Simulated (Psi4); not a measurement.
Excited-state calculation of S2F2

S2F2 (Difluorodisulfane), computed with TDA (B3LYP)/def2-SVP, RKS (Psi4 1.11).

The geometry comes from this level: PBE0-D4/def2-TZVP.

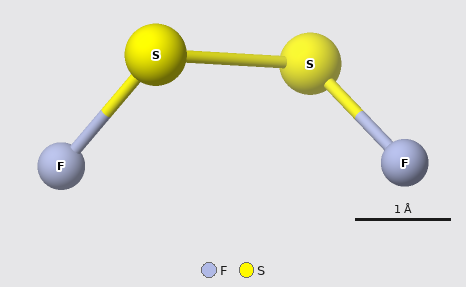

Fig. 1: The structure as given in the input (ball-and-stick view, seen on its broad side). Bond lengths as drawn: F–S 1.63 Å and S–S 1.89 Å.

Input (f2s2.in)
```python
memory 1600 mb

molecule molecule1 {
  F     -1.783750    -0.199930    -0.621590
  S     -0.467670     0.764150    -0.632370
  S      1.044990    -0.276390    -0.184720
  F      1.206410    -0.287820     1.438680
  symmetry c1
}

set basis def2-SVP
set puream true
set scf_type pk
set dft_radial_points 99
set dft_spherical_points 590
set save_jk true

from psi4.driver.procrouting.response.scf_response import tdscf_excitations
e_tot, wfn = energy('b3lyp', return_wfn=True)
states = tdscf_excitations(wfn, states=3, tda=True)
```

Hardware: 1 thread of Intel Xeon @ 2.70GHz, 189 GiB of memory available, shared host.

Run as:
```bash
psi4 f2s2.in f2s2.out -n 1
```

Output
```
Psi4 1.11 release

   => Loading Basis Set <=

    Name: DEF2-SVP
    Role: ORBITAL
    Keyword: BASIS

         ---------------------------------------------------------
                                   SCF
                              RKS Reference
                        1 Threads,   1525 MiB Core
         ---------------------------------------------------------

  ==> Geometry <==

    Molecular point group: c1
    Full point group: C1

    Geometry (in Angstrom), charge = 0, multiplicity = 1:

       Center              X                  Y                   Z               Mass
    ------------   -----------------  -----------------  -----------------  -----------------
         F           -1.857219769958    -0.262007372986    -0.517601813373    18.998403162730
         S           -0.541139769958     0.702072627014    -0.528381813373    31.972071174400
         S            0.971520230042    -0.338467372986    -0.080731813373    31.972071174400
         F            1.132940230042    -0.349897372986     1.542668186627    18.998403162730

  Running in c1 symmetry.

  Rotational constants: A =      0.37924  B =      0.09241  C =      0.08556 [cm^-1]
  Rotational constants: A =  11369.40702  B =   2770.44703  C =   2565.10315 [MHz]
  Nuclear repulsion =  230.128319113788450

  Charge       = 0
  Multiplicity = 1
  Electrons    = 50
  Nalpha       = 25
  Nbeta        = 25

  ==> Algorithm <==

  SCF Algorithm Type is PK.
  DIIS enabled.
  MOM disabled.
  Fractional occupation disabled.
  Guess Type is SAD.
  Energy threshold   = 1.00e-06
  Density threshold  = 1.00e-06
  Integral threshold = 1.00e-12

  ==> Primary Basis <==

  Basis Set: DEF2-SVP
    Blend: DEF2-SVP
    Number of shells: 28
    Number of basis functions: 64
    Number of Cartesian functions: 68
    Spherical Harmonics?: true
    Max angular momentum: 2

  ==> DFT Potential <==

   => LibXC <=

    Version 7.1.2

   => Composite Functional: B3LYP <=

    B3LYP Hyb-GGA Exchange-Correlation Functional

    Deriv               =              1
    GGA                 =           TRUE
    Meta                =          FALSE

    Exchange Hybrid     =           TRUE
    MP2 Hybrid          =          FALSE

   => Exchange Functionals <=

    0.0800   Slater exchange
    0.7200         Becke 88

   => Exact (HF) Exchange <=

    0.2000               HF

   => Correlation Functionals <=

    0.1900   Vosko, Wilk & Nusair (VWN5_RPA)
    0.8100   Lee, Yang & Parr

   => LibXC Density Thresholds  <==

    XC_HYB_GGA_XC_B3LYP:  1.00E-15

   => Molecular Quadrature <=

    Radial Scheme          =       TREUTLER
    Pruning Scheme         =           NONE
    Nuclear Scheme         =       TREUTLER

    Blocking Scheme        =         OCTREE
    BS radius alpha        =              1
    Pruning alpha          =              1
    Radial Points          =             99
    Spherical Points       =            590
    Total Points           =         217304
    Total Blocks           =           1655
    Max Points             =            256
    Max Functions          =             61
    Weights Tolerance      =       1.00E-15

  ==> Integral Setup <==

  Using in-core PK algorithm.
   Calculation information:
      Number of atoms:                   4
      Number of AO shells:              28
      Number of primitives:             60
      Number of atomic orbitals:        68
      Number of basis functions:        64

      Integral cutoff                 1.00e-12
      Number of threads:                 1

  Performing in-core PK
  Using 4328480 doubles for integral storage.
  We computed 67642 shell quartets total.
  Whereas there are 82621 unique shell quartets.

  ==> DiskJK: Disk-Based J/K Matrices <==

    J tasked:                  Yes
    K tasked:                  Yes
    wK tasked:                  No
    Memory [MiB]:              846
    Schwarz Cutoff:          1E-12

  Cached 100.0% of DFT collocation blocks in 0.291 [GiB].

  Minimum eigenvalue in the overlap matrix is 1.6471933618E-02.
  Reciprocal condition number of the overlap matrix is 4.9673002423E-03.
    Using symmetric orthogonalization.

  ==> Pre-Iterations <==

  SCF Guess: Superposition of Atomic Densities via on-the-fly atomic UHF (no occupation information).

   -------------------------
    Irrep   Nso     Nmo
   -------------------------
     A         64      64
   -------------------------
    Total      64      64
   -------------------------

  ==> Iterations <==

                        Total Energy        Delta E     RMS |[F,P]|

   @RKS iter SAD:  -995.60264341370794   -9.95603e+02   0.00000e+00
   @RKS iter   1:  -995.56403867530082    3.86047e-02   7.00821e-03 DIIS/ADIIS
   @RKS iter   2:  -995.43312456597937    1.30914e-01   1.20287e-02 DIIS/ADIIS
   @RKS iter   3:  -995.62848066821971   -1.95356e-01   9.41077e-04 DIIS/ADIIS
   @RKS iter   4:  -995.63030231427661   -1.82165e-03   2.20174e-04 DIIS/ADIIS
   @RKS iter   5:  -995.63041036130994   -1.08047e-04   4.04210e-05 DIIS
   @RKS iter   6:  -995.63041394499430   -3.58368e-06   3.30465e-06 DIIS
   @RKS iter   7:  -995.63041397973018   -3.47359e-08   1.07886e-06 DIIS
   @RKS iter   8:  -995.63041398312976   -3.39958e-09   3.10917e-07 DIIS
  Energy and wave function converged.

  ==> Post-Iterations <==

   Electrons on quadrature grid:
      Ntotal   =   50.0000023932 ; deviation = 2.393e-06

    Orbital Energies [Eh]
    ---------------------

    Doubly Occupied:

       1A    -88.953141     2A    -88.953022     3A    -24.698614
       4A    -24.698594     5A     -8.044997     6A     -8.044898
       7A     -6.016155     8A     -6.015925     9A     -6.009800
      10A     -6.009283    11A     -6.002537    12A     -6.002535
      13A     -1.198017    14A     -1.192453    15A     -0.861018
      16A     -0.667486    17A     -0.545064    18A     -0.492027
      19A     -0.485343    20A     -0.454503    21A     -0.453606
      22A     -0.430401    23A     -0.355469    24A     -0.302423
      25A     -0.294516

    Virtual:

      26A     -0.050598    27A     -0.048150    28A      0.006595
      29A      0.262319    30A      0.376592    31A      0.422556
      32A      0.455871    33A      0.464552    34A      0.547454
      35A      0.585215    36A      0.603299    37A      0.618032
      38A      0.653686    39A      0.658558    40A      0.712574
      41A      0.807664    42A      0.812167    43A      0.884831
      44A      0.890244    45A      0.919661    46A      1.187316
      47A      1.190655    48A      1.200193    49A      1.210517
      50A      1.232163    51A      1.261633    52A      1.264587
      53A      1.651952    54A      1.711423    55A      3.053560
      56A      3.053643    57A      3.054253    58A      3.055987
      59A      3.085665    60A      3.091083    61A      3.094578
      62A      3.098665    63A      3.394947    64A      3.398337

    Final Occupation by Irrep:
              A
    DOCC [    25 ]
    NA   [    25 ]
    NB   [    25 ]

  @RKS Final Energy:  -995.63041398312976

   => Energetics <=

    Nuclear Repulsion Energy =            230.1283191137884501
    One-Electron Energy =               -1835.5641317440145031
    Two-Electron Energy =                 668.1597916811319919
    DFT Exchange-Correlation Energy =     -58.3543930340356809
    Empirical Dispersion Energy =           0.0000000000000000
    VV10 Nonlocal Energy =                  0.0000000000000000
    Total Energy =                       -995.6304139831297562

Computation Completed

Properties will be evaluated at   0.000000,   0.000000,   0.000000 [a0]

Properties computed using the SCF density matrix

 Multipole Moments:

 ------------------------------------------------------------------------------------
     Multipole            Electronic (a.u.)      Nuclear  (a.u.)        Total (a.u.)
 ------------------------------------------------------------------------------------

 L = 1.  Multiply by 2.5417464519 to convert [e a0] to [Debye]
 Dipole X            :         -0.3616926            0.6946095            0.3329169
 Dipole Y            :         -0.3056158            0.5868381            0.2812223
 Dipole Z            :          0.5119738           -0.9830746           -0.4711008
 Magnitude           :                                                    0.6417598

 ------------------------------------------------------------------------------------

	total time  =          4 seconds =       0.07 minutes

******************************************************************************************
**********                               WARNING                                **********
**********       The names of excited state variables changed between 1.5       **********
**********     and 1.6. For a quick solution, remove the symmetry specifier     **********
**********   from the variable name. For full details, see 'Notes on Psivars'   **********
**********                        in the documentation.                         **********
******************************************************************************************

         ---------------------------------------------------------
                         TDSCF excitation energies
         ---------------------------------------------------------

  ==> Options <==

     Residual threshold  : 1.0000e-04
     Initial guess       : denominators
     Reference           : RHF
     Solver type         : TDA (Davidson)

  ==> Requested Excitations <==

      3 singlet states with A symmetry

  ==> Seeking the lowest 3 singlet states with A symmetry

                         Generalized Davidson Solver

  ==> Options <==

    Max number of iterations        = 60
    Eigenvector tolerance           = 1.0000e-04
    Max number of expansion vectors = 600

  => Iterations <=
                           Max[D[value]]     Max[|R|]   # vectors
  DavidsonSolver iter   1:   2.17777e-01  8.90338e-02     12
  DavidsonSolver iter   2:   5.91652e-03  1.88270e-02     15
  DavidsonSolver iter   3:   2.28053e-04  2.63671e-03     18
  DavidsonSolver iter   4:   8.03472e-06  6.49578e-04     21
  DavidsonSolver iter   5:   5.24225e-07  1.35903e-04     24
  DavidsonSolver iter   6:   1.56491e-08  6.79828e-05     25      Converged

******************************************************************************************
**********                               WARNING                                **********
**********  Length-gauge rotatory strengths are **NOT** gauge-origin invariant  **********
******************************************************************************************

                                    Excitation Energy         Total Energy        Oscillator Strength             Rotatory Strength
     #   Sym: GS->ES (Trans)        au              eV              au          au (length)    au (velocity)    au (length)    au (velocity)
    ---- -------------------- --------------- --------------- --------------- --------------- --------------- --------------- ---------------
     1        A->A (1 A)       0.19491         5.30390        -995.43550       0.0013          0.0102          0.0286         -0.0792
     2        A->A (1 A)       0.20127         5.47680        -995.42915       0.0043          0.0242         -0.0447          0.0550
     3        A->A (1 A)       0.21162         5.75858        -995.41879       0.0034          0.0066          0.0277          0.0384

Contributing excitations
Only contributions with abs(coeff) > 1.00e-01 will be printed:

Excited State    1 (1 A):   0.19491 au   233.76 nm f = 0.0013
  Sums of squares: Xssq =  1.000000e+00
     24a  ->  26a    -0.512055 (26.220%)
     25a  ->  27a     0.853984 (72.929%)

Excited State    2 (1 A):   0.20127 au   226.38 nm f = 0.0043
  Sums of squares: Xssq =  1.000000e+00
     24a  ->  27a     0.664413 (44.145%)
     25a  ->  26a    -0.728593 (53.085%)
     25a  ->  28a    -0.107696 ( 1.160%)

Excited State    3 (1 A):   0.21162 au   215.30 nm f = 0.0034
  Sums of squares: Xssq =  1.000000e+00
     24a  ->  26a    -0.849251 (72.123%)
     25a  ->  27a    -0.513493 (26.367%)

******************************************************************************************
**********                               WARNING                                **********
**********       The names of excited state variables changed between 1.5       **********
**********     and 1.6. For a quick solution, remove the symmetry specifier     **********
**********   from the variable name. For full details, see 'Notes on Psivars'   **********
**********                        in the documentation.                         **********
******************************************************************************************

    Psi4 run time: 0:00:11.98
```

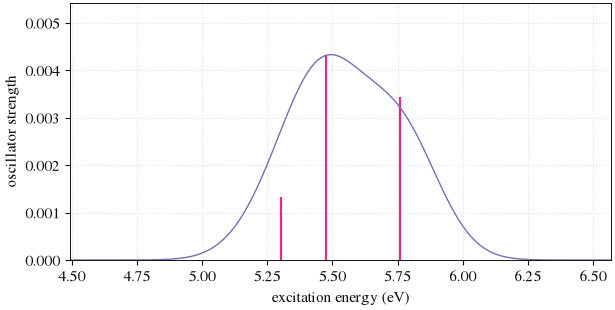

Fig. 2: Computed excitations as sticks (degenerate states added up, dark ones marked on the axis), with a Gaussian envelope of 0.35 eV full width at half maximum, scaled to the tallest. Of the 3 states the lowest lies at 5.30 eV (f = 0.001); the strongest line is at 5.48 eV, or 226 nm (f = 0.004).

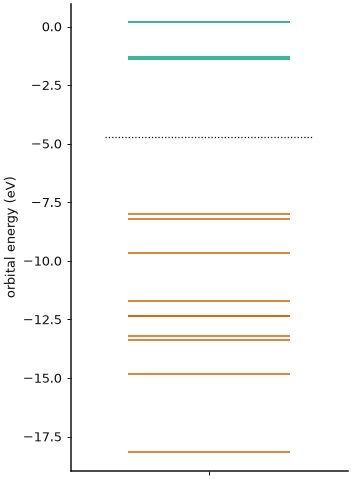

Fig. 3: Orbital energies near the frontier; the dotted line parts filled from empty levels, and levels within 0.02 eV of each other stand side by side. Highest filled −8.01 eV, lowest empty −1.38 eV, 6.63 eV apart.

Key numbers

```tsv
quantity	value
outcome	converged
total energy	−995.630414 hartree
basis functions	64
HOMO	−8.01 eV
LUMO	−1.38 eV
dipole moment	1.63 D
lowest excitation	5.30 eV
wall time	14 s
peak memory	0.55 GiB
```
